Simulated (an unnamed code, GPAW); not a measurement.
**A 8-layer slab of Mo(100): converging a work function**

How do cutoff, mesh, smearing and the dipole layer change the work function of a 8-layer slab of Mo(100)?

Method: unnamed-code plane waves; slab in vacuum with a dipole correction, relaxation, in the first sound run; inputs show where later runs differ, in GPAW 26.7.0 and the unnamed code.

## (1) The starting structure

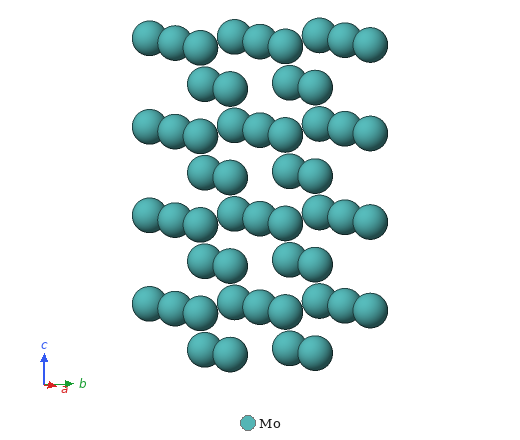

The cell as given, from the side, with the c axis up (molybdenum teal). 2×2×1 cells are drawn. Some periodic images of atoms are drawn too.

The cell holds 8 atoms: 8 Mo. Its edges and angles: a = 3.150 Å, b = 3.150 Å, c = 25.025 Å, α = 90.0°, β = 90.0°, γ = 90.0°. Vacuum lies along c.

## (2) Relaxing the atoms

The atoms are relaxed first, since the surface dipole, and with it the work function, follows the positions of the outer layers. The lowest 4 atoms are held at bulk positions and keep their forces.

input.yaml reads:

```yaml
crystal:
  lattice:
    - [3.15, 0.0, 0.0]
    - [0.0, 3.15, 0.0]
    - [0.0, 0.0, 25.025]
  atoms:
    - { symbol: Mo, position: [0.5, 0.5, 0.2797202797] }
    - { symbol: Mo, position: [0.0, 0.0, 0.3426573427] }
    - { symbol: Mo, position: [0.5, 0.5, 0.4055944056] }
    - { symbol: Mo, position: [0.0, 0.0, 0.4685314685] }
    - { symbol: Mo, position: [0.5, 0.5, 0.5314685315] }
    - { symbol: Mo, position: [0.0, 0.0, 0.5944055944] }
    - { symbol: Mo, position: [0.5, 0.5, 0.6573426573] }
    - { symbol: Mo, position: [0.0, 0.0, 0.7202797203] }
kpoints:
  mp_grid: { grid: [10, 10, 1] }
hamiltonian:
  xc: pbe
scf:
  occupations: { method: fermi_dirac, width: 0.1 }
efield:
  axis: 3
  dipole_correction: true
  ramp_width: 0.05
relax:
  f_tol: 0.02
  max_steps: 60
  constraints: [{ sites: [0, 1, 2, 3] }]
output:
  write_potential: true
  write_density: true
  volumetric_format: npy
```

On the command line:

```
$ dft run input.yaml --threads 4 --pin off --max-ram 8192MiB --backend cpu --events-out ev --progress --plain --runs-dir out
```

Numbers of over 12 decimals in the logs are rounded to 6 here.

The log of the run:

```text
Engine: dft, x86_64-unknown-linux-gnu
Pseudopotentials: kind: paw
Pseudopotential: Mo, paw, valence charge 14, recommended cutoff 420 eV (normal), Mo.paw
Functional definition: PBE
  parameter kappa = 0.804
  parameter beta = 0.066725
  exchange = pbe_x(kappa = kappa, mu = beta*pi^2/3)
  correlation = pbe_c(beta = beta)
Crystal: 8 atoms, lattice volume = 248.311 Å³
Basis set: ecut = 420 eV, 4907 PW (Γ), exchange–correlation on 48×48×360 points (8 copies of the dense FFT grid, shifted against one another)
Bands: 68, of which v1, the nominal top of the filled ones, is band 56 counted from 1 (55 counted from 0)
Symmetry: 8 space group operations
k-points: 21 of 100
Non-local potential: Mo, projectors of the file, l = 0: 3, l = 1: 2, l = 2: 2, l = 3: 1
PAW form: soft (Blöchl's): semilocal exchange-correlation on the pseudo side does not see the compensation charge
PAW one-centre angular grid: Mo, 590 points (default); XC on 64 Gauss nodes
Initial density: superposition of atomic densities (neutral atoms: chi_scale 0, normalization atom), corrected by the library's trained network
Initial wavefunctions: pseudopotential atomic-orbital guess
Functional: x = pbe(κ = 0.804, μ = 0.219515), c = pbe(β = 0.066725)
SCF iter   1: F=—  HF=-39644.025888 eV  |F-HF|=—  |Δ(HF+E_count)|=         —  Δρ=8.26e-3  dr2=1.24e0  ethr=1.77e-3  p=0.000 e·Å  D=1.44e-13 V/Å  ΔV_dip=-0.00 eV  dr2_dipole=3.62e-8  V_vac-E_F(+/−)=4.02/4.02 eV  ⟨swp⟩=8.6  Hψ=6515  notcnv=0
efield: sawtooth ramp at fractional position 0.9750 (placed from the atoms, in the widest stretch of the axis that holds none; the zero of the levels goes with the place), width 0.0500; the density the first Hamiltonian is built on has a dipole p = 0.000 e·Å; the dipole correction subtracts the counter field D = 1.44e-13 V/Å, which shifts the + side's vacuum level by -0.00 eV against the − side's; the planar-averaged density in the ramp window peaks in size at 5.6e-5 e/Å³
preconditioner: auto → LDOS  [metal: Δε(μ)=0.024 eV  Ē_g=3.831 eV  σ=0.100 eV  W_gap=0.06  n_scr=62 (ndim 8)  ℏωp=16.3 eV  f_vac=0.423  D(μ)=7.80/eV (n_scr^D=62)  β→1.0]
SCF iter   2: F=—  HF=-39643.985483 eV  |F-HF|=—  |Δ(HF+E_count)|=   4.04e-2  Δρ=2.85e-3  dr2=3.82e-2  ethr=1.11e-3  p=-0.000 e·Å  D=-2.22e-6 V/Å  ΔV_dip=0.00 eV  dr2_dipole=2.30e-7  V_vac-E_F(+/−)=3.93/3.93 eV  ⟨swp⟩=2.1  Hψ=1794  notcnv=0
SCF iter   3: F=—  HF=-39643.986073 eV  |F-HF|=—  |Δ(HF+E_count)|=   5.90e-4  Δρ=1.01e-3  dr2=6.93e-3  ethr=3.41e-5  p=-0.000 e·Å  D=-1.19e-6 V/Å  ΔV_dip=0.00 eV  dr2_dipole=7.06e-9  V_vac-E_F(+/−)=3.93/3.93 eV  ⟨swp⟩=2.0  Hψ=1912  notcnv=0
SCF iter   4: F=—  HF=-39643.985807 eV  |F-HF|=—  |Δ(HF+E_count)|=   2.66e-4  Δρ=2.93e-4  dr2=6.02e-4  ethr=6.19e-6  p=-0.000 e·Å  D=-6.90e-7 V/Å  ΔV_dip=0.00 eV  dr2_dipole=9.39e-10  V_vac-E_F(+/−)=3.92/3.92 eV  ⟨swp⟩=2.2  Hψ=1929  notcnv=0
SCF iter   5: F=—  HF=-39643.985846 eV  |F-HF|=—  |Δ(HF+E_count)|=   3.90e-5  Δρ=1.13e-4  dr2=5.15e-5  ethr=5.38e-7  p=-0.000 e·Å  D=-5.20e-7 V/Å  ΔV_dip=0.00 eV  dr2_dipole=1.06e-9  V_vac-E_F(+/−)=3.92/3.92 eV  ⟨swp⟩=2.6  Hψ=1994  notcnv=0
SCF iter   6: F=-39643.985864 eV  HF=-39643.985866 eV  |F-HF|=2.11e-6  |Δ(HF+E_count)|=   2.02e-5  Δρ=4.07e-5  dr2=7.91e-6  ethr=8.93e-9  p=-0.000 e·Å  D=-1.71e-7 V/Å  ΔV_dip=0.00 eV  dr2_dipole=2.13e-10  V_vac-E_F(+/−)=3.92/3.92 eV  ⟨swp⟩=13.3  Hψ=14540  notcnv=0
SCF 1 converged in 6 iterations: F = -39643.985864 eV  dr2 = 7.91e-6
  greatest PAW one-centre occupation: 0.998 electrons in one spin orbital (limit 2), on the Mo atom at site 0 (counted from 0), in its partial waves of l = 0
relax step   1: F+E_penalty+E_count = -39643.98586424 eV  Δ(F+E_penalty+E_count) = +0.000e0 eV  max|allowed force component| = 1.419e0 eV/Å  Δτ_max = 0.0000 Å  (6 SCF iters, dr2 threshold 1.00e-5 eV, accepted)
Initial density: handed on by an earlier stage of this run
Initial wavefunctions: those handed on with the density
iter 1 solved again at ethr=2.73e-3 eV; its pass at ethr=3.10e-3 eV (dr2=3.05e0 eV) is discarded
SCF iter   1: F=—  HF=-39644.097714 eV  |F-HF|=—  |Δ(HF+E_count)|=         —  Δρ=1.30e-2  dr2=3.77e0  ethr=2.73e-3  p=-0.000 e·Å  D=-4.31e-7 V/Å  ΔV_dip=0.00 eV  dr2_dipole=2.42e0  V_vac-E_F(+/−)=4.00/4.00 eV  ⟨swp⟩=1.0  Hψ=5096  notcnv=0
efield: sawtooth ramp at fractional position 0.9750 (handed on by an earlier solve), width 0.0500; the density the first Hamiltonian is built on has a dipole p = -0.000 e·Å; the dipole correction subtracts the counter field D = -4.31e-7 V/Å, which shifts the + side's vacuum level by +0.00 eV against the − side's; the planar-averaged density in the ramp window peaks in size at 8.2e-6 e/Å³
preconditioner: auto → LDOS  [metal: Δε(μ)=0.001 eV  Ē_g=3.936 eV  σ=0.100 eV  W_gap=0.00  n_scr=62 (ndim 8)  ℏωp=16.3 eV  f_vac=0.432  D(μ)=7.31/eV (n_scr^D=54)  β→1.0]
SCF iter   2: F=—  HF=-39644.053726 eV  |F-HF|=—  |Δ(HF+E_count)|=   4.40e-2  Δρ=6.37e-3  dr2=2.58e-1  ethr=2.73e-3  p=-0.001 e·Å  D=-9.51e-4 V/Å  ΔV_dip=0.02 eV  dr2_dipole=1.29e-3  V_vac-E_F(+/−)=3.92/3.90 eV  ⟨swp⟩=2.6  Hψ=2636  notcnv=0
SCF iter   3: F=—  HF=-39644.035918 eV  |F-HF|=—  |Δ(HF+E_count)|=   1.78e-2  Δρ=4.04e-3  dr2=1.09e-1  ethr=2.30e-4  p=-0.002 e·Å  D=-1.50e-3 V/Å  ΔV_dip=0.04 eV  dr2_dipole=3.17e-4  V_vac-E_F(+/−)=3.95/3.91 eV  ⟨swp⟩=2.6  Hψ=2889  notcnv=0
SCF iter   4: F=—  HF=-39644.025067 eV  |F-HF|=—  |Δ(HF+E_count)|=   1.09e-2  Δρ=4.64e-4  dr2=1.30e-3  ethr=9.74e-5  p=-0.001 e·Å  D=-9.77e-4 V/Å  ΔV_dip=0.02 eV  dr2_dipole=7.27e-5  V_vac-E_F(+/−)=3.94/3.91 eV  ⟨swp⟩=2.0  Hψ=1901  notcnv=0
SCF iter   5: F=—  HF=-39644.024919 eV  |F-HF|=—  |Δ(HF+E_count)|=   1.48e-4  Δρ=2.30e-4  dr2=3.59e-4  ethr=1.16e-6  p=-0.001 e·Å  D=-6.18e-4 V/Å  ΔV_dip=0.02 eV  dr2_dipole=5.22e-6  V_vac-E_F(+/−)=3.93/3.91 eV  ⟨swp⟩=2.7  Hψ=2267  notcnv=0
SCF iter   6: F=-39644.024918 eV  HF=-39644.024927 eV  |F-HF|=8.74e-6  |Δ(HF+E_count)|=   7.83e-6  Δρ=5.87e-5  dr2=1.58e-5  ethr=8.93e-8  p=-0.000 e·Å  D=-3.37e-4 V/Å  ΔV_dip=0.01 eV  dr2_dipole=4.03e-9  V_vac-E_F(+/−)=3.92/3.91 eV  ⟨swp⟩=12.5  Hψ=14445  notcnv=0
SCF 2 converged in 6 iterations: F = -39644.024918 eV  dr2 = 1.58e-5
  greatest PAW one-centre occupation: 0.999 electrons in one spin orbital (limit 2), on the Mo atom at site 7 (counted from 0), in its partial waves of l = 0
relax step   2: F+E_penalty+E_count = -39644.02491789 eV  Δ(F+E_penalty+E_count) = -3.905e-2 eV  max|allowed force component| = 1.564e0 eV/Å  Δτ_max = 0.1948 Å  (6 SCF iters, dr2 threshold 1.00e-4 eV, accepted)
[...]
SCF iter   5: F=—  HF=-39644.133844 eV  |F-HF|=—  |Δ(HF+E_count)|=   1.09e-4  Δρ=8.18e-5  dr2=3.56e-5  ethr=7.35e-7  p=0.003 e·Å  D=2.33e-3 V/Å  ΔV_dip=-0.06 eV  dr2_dipole=1.98e-6  V_vac-E_F(+/−)=3.85/3.91 eV  ⟨swp⟩=2.8  Hψ=2198  notcnv=0
SCF iter   6: F=-39644.133850 eV  HF=-39644.133851 eV  |F-HF|=1.13e-6  |Δ(HF+E_count)|=   7.18e-6  Δρ=2.73e-5  dr2=3.88e-6  ethr=3.18e-8  p=0.003 e·Å  D=2.16e-3 V/Å  ΔV_dip=-0.05 eV  dr2_dipole=5.03e-8  V_vac-E_F(+/−)=3.85/3.91 eV  ⟨swp⟩=12.9  Hψ=13453  notcnv=0
SCF 3 converged in 6 iterations: F = -39644.133850 eV  dr2 = 3.88e-6
  Residual-converged pass: ⟨swp⟩=1.0  Hψ=1512  notcnv=0  max |occ|·‖R‖ = 7.1e-9 eV (tolerance 1.0e-8 eV)  dr2=3.88e-6  dr2_onsite=4.41e-8  max |Δocc| = 7.8e-11
  greatest PAW one-centre occupation: 0.998 electrons in one spin orbital (limit 2), on the Mo atom at site 7 (counted from 0), in its partial waves of l = 0
relax step   3: F+E_penalty+E_count = -39644.13384980 eV  Δ(F+E_penalty+E_count) = -1.089e-1 eV  max|allowed force component| = 1.135e-1 eV/Å  Δτ_max = 0.0762 Å  (6 SCF iters, dr2 threshold 1.00e-4 eV, accepted)
[...]
relax step   4: F+E_penalty+E_count = -39644.13565637 eV  Δ(F+E_penalty+E_count) = -1.807e-3 eV  max|allowed force component| = 6.043e-2 eV/Å  Δτ_max = 0.0526 Å  (8 SCF iters, dr2 threshold 8.06e-7 eV, accepted)
SCF iter   1: F=—  HF=-39644.137714 eV  |F-HF|=—  |Δ(HF+E_count)|=         —  Δρ=1.86e-3  dr2=5.96e-2  ethr=4.83e-4  p=0.003 e·Å  D=2.09e-3 V/Å  ΔV_dip=-0.05 eV  dr2_dipole=2.44e-2  V_vac-E_F(+/−)=3.85/3.90 eV  ⟨swp⟩=2.1  Hψ=2063  notcnv=0
efield: sawtooth ramp at fractional position 0.9750 (handed on by an earlier solve), width 0.0500; the density the first Hamiltonian is built on has a dipole p = 0.003 e·Å; the dipole correction subtracts the counter field D = 2.09e-3 V/Å, which shifts the + side's vacuum level by -0.05 eV against the − side's; the planar-averaged density in the ramp window peaks in size at 6.9e-6 e/Å³
preconditioner: auto → LDOS  [metal: Δε(μ)=0.007 eV  Ē_g=3.889 eV  σ=0.100 eV  W_gap=0.02  n_scr=62 (ndim 8)  ℏωp=16.3 eV  f_vac=0.430  D(μ)=7.84/eV (n_scr^D=62)  β→1.0]
SCF iter   2: F=—  HF=-39644.136718 eV  |F-HF|=—  |Δ(HF+E_count)|=   9.96e-4  Δρ=7.68e-4  dr2=4.38e-3  ethr=5.32e-5  p=0.004 e·Å  D=2.64e-3 V/Å  ΔV_dip=-0.07 eV  dr2_dipole=2.63e-4  V_vac-E_F(+/−)=3.84/3.90 eV  ⟨swp⟩=1.0  Hψ=1660  notcnv=0
SCF iter   3: F=—  HF=-39644.136619 eV  |F-HF|=—  |Δ(HF+E_count)|=   9.95e-5  Δρ=7.24e-4  dr2=3.49e-3  ethr=3.91e-6  p=0.003 e·Å  D=2.30e-3 V/Å  ΔV_dip=-0.06 eV  dr2_dipole=1.32e-4  V_vac-E_F(+/−)=3.85/3.91 eV  ⟨swp⟩=2.5  Hψ=2101  notcnv=0
SCF iter   4: F=—  HF=-39644.136339 eV  |F-HF|=—  |Δ(HF+E_count)|=   2.79e-4  Δρ=1.14e-4  dr2=7.87e-5  ethr=3.12e-6  p=0.003 e·Å  D=2.33e-3 V/Å  ΔV_dip=-0.06 eV  dr2_dipole=2.43e-6  V_vac-E_F(+/−)=3.85/3.91 eV  ⟨swp⟩=2.0  Hψ=1802  notcnv=0
SCF iter   5: F=—  HF=-39644.136462 eV  |F-HF|=—  |Δ(HF+E_count)|=   1.23e-4  Δρ=2.71e-5  dr2=3.89e-6  ethr=7.03e-8  p=0.003 e·Å  D=2.26e-3 V/Å  ΔV_dip=-0.06 eV  dr2_dipole=8.02e-8  V_vac-E_F(+/−)=3.85/3.91 eV  ⟨swp⟩=2.9  Hψ=2241  notcnv=0
SCF iter   6: F=—  HF=-39644.136463 eV  |F-HF|=—  |Δ(HF+E_count)|=   3.60e-7  Δρ=9.47e-6  dr2=5.11e-7  ethr=3.47e-9  p=0.003 e·Å  D=2.18e-3 V/Å  ΔV_dip=-0.05 eV  dr2_dipole=1.79e-8  V_vac-E_F(+/−)=3.85/3.91 eV  ⟨swp⟩=2.1  Hψ=2433  notcnv=0
SCF iter   7: F=—  HF=-39644.136463 eV  |F-HF|=—  |Δ(HF+E_count)|=   7.74e-8  Δρ=4.53e-6  dr2=1.85e-7  ethr=8.93e-11  p=0.003 e·Å  D=2.13e-3 V/Å  ΔV_dip=-0.05 eV  dr2_dipole=9.27e-10  V_vac-E_F(+/−)=3.85/3.91 eV  ⟨swp⟩=11.4  Hψ=11265  notcnv=0
SCF iter   8: F=-39644.136463 eV  HF=-39644.136463 eV  |F-HF|=1.25e-8  |Δ(HF+E_count)|=  5.09e-11  Δρ=1.61e-6  dr2=1.60e-8  ethr=8.93e-11  p=0.003 e·Å  D=2.10e-3 V/Å  ΔV_dip=-0.05 eV  dr2_dipole=6.72e-10  V_vac-E_F(+/−)=3.85/3.91 eV  ⟨swp⟩=10.5  Hψ=10048  notcnv=0
SCF 5 converged in 8 iterations: F = -39644.136463 eV  dr2 = 1.60e-8
relax step   5: F+E_penalty+E_count = -39644.13646262 eV  Δ(F+E_penalty+E_count) = -8.063e-4 eV  max|allowed force component| = 7.602e-3 eV/Å  Δτ_max = 0.0189 Å  (8 SCF iters, accepted)
NSCF: frozen V_eff on 21 k-points
the band table was solved once a step of the walk had ended and its energy, with any forces and stress, was formed, with the checks that follow a solve (6198 applications of the Hamiltonian). They found nothing against the state; the energy, forces and stress were not computed again (output.eigenvalues in the input reference)
WARN: The output density's exchange-correlation potential varies sharply where the density is thin. Do not read a vacuum level from v_tot or v_xc, or from such a field of the output density. On a cell that repeats whose density bears no net charge and no dipole along the vacuum's axis use v_es (v_loc + v_h of the components); under efield.dipole_correction with no amplitude use v_es + v_field, which holds any externa [...]
SCF converged after 8 iterations
Free energy (F): -39644.136463 eV
Harris-Foulkes:  -39644.136463 eV  (|F-HF|=1.25e-8)
Internal energy: -39643.878170 eV  (E = F + TS)
E sigma→0 (E₀):  -39644.007316 eV
Entropy (-TS):   -0.258293 eV (-32.287 meV/atom)
Fermi energy:    8.720685 eV
Dipole field:    D = 0.002073 V/Å  (p = 0.002845 e·Å, saw-weighted, corrected)
Work function:   Φ+ = 3.8539 eV   Φ− = 3.9058 eV
Levels:          The Fermi level and band energies are counted from a zero that moves with the ramp; work functions are not
--- Per-component energies (eV) ---
  E_band       = -1797.633370
  E_kinetic    = 3521.236294
  E_local      = -125228.593107  (includes V_loc(G=0)·N_el)
  E_nonlocal   = 1146.370088
  E_hartree    = 60870.625925
  E_xc         = -1462.767254
  E_vxc        = -1825.032353  (∫ρ·V_xc dr)
  E_paw        = -25611.011894  (= ΣΔE_a)
  E_vpaw       = -1152.891825  (= ΣTr[D̂ρ^β])
  E_aug_tail   = 0.000340  (compensation charges beyond the density's cutoff)
  E_efield     = 0.000003  (sawtooth field / dipole correction)
  E_vefield    = 0.000074  (∫n·V_field dr)
  E_ewald      = 47120.261435
  E_smearing   = -0.258293  (= −TS)
  E_closure    = 0.000000  (closes the sum)
  Σ components = -39644.136463   (vs F -39644.136463, Δ=0.00e0)
--- Forces (eV/Å), atoms counted from 1 ---
  atom   1  Mo     0.00000000     0.00000000     1.44424688
  atom   2  Mo     0.00000000     0.00000000    -1.50657458
  atom   3  Mo    -0.00000000     0.00000000     0.20410967
  atom   4  Mo    -0.00000000     0.00000000    -0.13609238
  atom   5  Mo     0.00000000     0.00000000    -0.00760202
  atom   6  Mo    -0.00000000     0.00000000     0.00106804
  atom   7  Mo     0.00000000     0.00000000     0.00236350
  atom   8  Mo    -0.00000000     0.00000000    -0.00148327
  max |Σ_I F_I| component: 3.59e-5 eV/Å
--- Band table (eV; the first three rows and the last of 21) ---
  k-point 0: bands = [... 52 lower, 7.9024, 8.2880, 8.2880, 8.3892, 8.5169, 8.6432, 8.7005, 8.9406, ... 8 higher]
  k-point 1: bands = [... 52 lower, 8.1071, 8.1236, 8.2525, 8.4842, 8.6761, 8.7578, 8.8526, 8.9030, ... 8 higher]
  k-point 2: bands = [... 52 lower, 7.9386, 7.9782, 8.0842, 8.7099, 8.7230, 9.0282, 9.2691, 9.3409, ... 8 higher]
  k-point 20: bands = [... 52 lower, 9.1413, 9.1413, 10.2222, 10.2885, 10.6522, 10.6562, 10.8489, 10.9446, ... 8 higher]
--- Relaxed structure (5 steps of the walk, 5 accepted, 0 SCFs on fresh bases) ---
  F+E_penalty+E_count = -39644.13646262 eV   max|allowed force component| = 7.602e-3 eV/Å
  atoms:
    - { symbol: Mo, position: [0.500000, 0.500000, 0.2797202797] }
    - { symbol: Mo, position: [0.0, 0.0, 0.3426573427] }
    - { symbol: Mo, position: [0.500000, 0.500000, 0.405594] }
    - { symbol: Mo, position: [0.0, 0.0, 0.4685314685] }
    - { symbol: Mo, position: [0.500000, 0.500000, 0.532826] }
    - { symbol: Mo, position: [0, 0.0, 0.594517] }
    - { symbol: Mo, position: [0.500000, 0.500000, 0.660412] }
    - { symbol: Mo, position: [0, 0.0, 0.715647] }
```

Elapsed: 26 s, on 4 threads of Intel Xeon Platinum 8488C (Sapphire Rapids), shared host; peak memory 0.86 GiB.

Relaxation path:

```csv
step,energy less that of the first step (eV),largest force component (eV/Å)
1,0.0000,1.4192
2,-0.0391,1.5642
3,-0.1480,0.1135
4,-0.1498,0.0604
5,-0.1506,0.0076
```

Forces are held to the 8 operations that the run works with; a distortion that breaks them can't arise in this run.

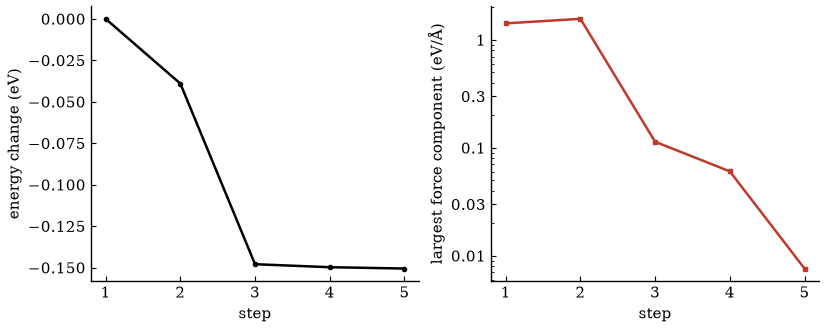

Energy and largest force along the relaxation.

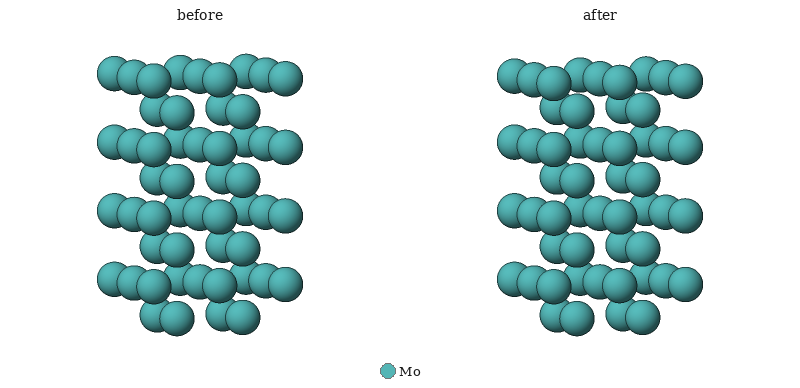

The structure before and after the relaxation, drawn at the same scale.

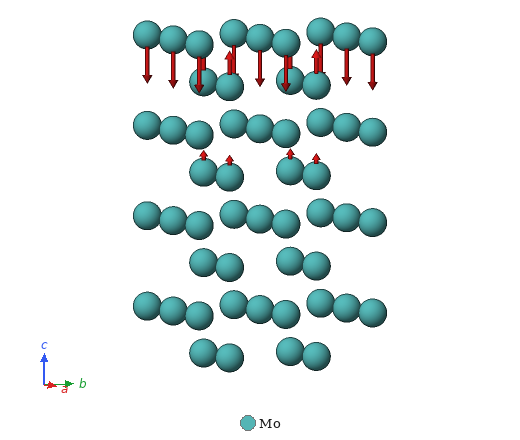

Displacements in the relaxation, exaggerated; the longest in the cell stands for 0.12 Å. 2×2×1 cells are drawn. Some periodic images of atoms are drawn too.

The atoms that moved most (Å):

```csv
atom,dx,dy,dz,length
Mo8,0.000,0.000,-0.116,0.116
Mo7,0.000,0.000,0.077,0.077
Mo5,0.000,0.000,0.034,0.034
```

Final coordinates:

```
Mo
1.0
     3.15000    0.00000    0.00000
     0.00000    3.15000    0.00000
     0.00000    0.00000   25.02500
Mo
8
Direct
  0.50000 0.50000 0.27972
  0.00000 0.00000 0.34266
  0.50000 0.50000 0.40559
  0.00000 0.00000 0.46853
  0.50000 0.50000 0.53283
  0.00000 0.00000 0.59452
  0.50000 0.50000 0.66041
  0.00000 0.00000 0.71565
```

This step gave:

* free energy: -39644.1365 eV
* smearing term TS: 0.2583 eV
* symmetry operations: 8
* upper work function: 3.854 eV
* lower work function: 3.906 eV
* dipole along the normal: 0.002845 e·Å
* dipole field: 0.002073 V/Å
* vacuum level above: 12.57 eV
* vacuum level below: 12.63 eV

The electrostatic potential energy of an electron (with the applied field's), less the Fermi level, planar mean oscillates, so the rows of the table below give means over windows of 1.53 Å about each position, cut where the curve ends. Its maxima inside the range that stand out by 2 % of the span (Å: eV): 7.8: -8.42, 9.3: -9.07, 11.0: -8.94, 12.5: -8.29, 14.0: -9.54, 15.7: -7.69, 17.2: -12.3. Its minima: 7.0: -15.6, 8.6: -16.2, 10.1: -16.3, 11.7: -16.2, 13.3: -16.3, 14.9: -16.3, 16.5: -16.5, 17.8: -16.1.

The electrostatic potential energy of an electron (with the applied field's), less the Fermi level, planar mean by z; means over each step:

```csv
z (Å),"electrostatic potential energy of an electron (with the applied field's), less the Fermi level, planar mean (eV)"
0.77,3.90
2.29,3.90
3.82,3.85
5.35,2.34
6.88,-11.2
8.41,-12.7
9.95,-12.9
11.47,-12.7
13.00,-12.5
14.53,-12.9
16.06,-12.2
17.59,-13.9
19.12,-0.264
20.65,3.72
22.18,3.85
23.71,3.85
```

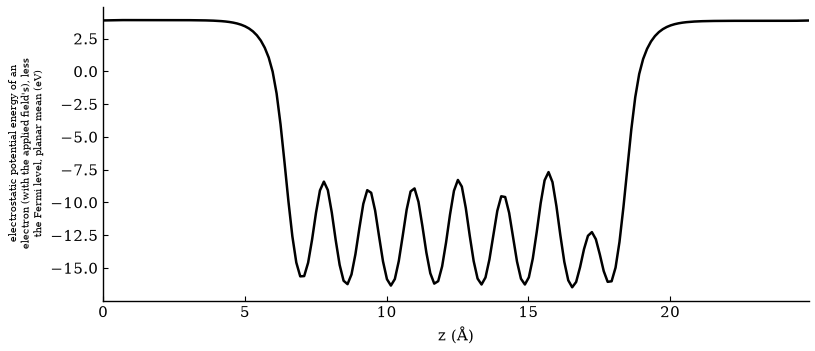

Electrostatic potential energy of an electron (with the applied field's), less the Fermi level, planar mean against z.

(Part 1 of 3 ends here.)

[Logs are printed without paths, hosts, clocks, repeated set-up lines and the standing remarks that a program may print on its own settings, such as how far it seeks lower states.]

[Hosts, paths, dates, database ids (printed as entryN), source tags and the programs' standing remarks are cut or masked in the printed files.]
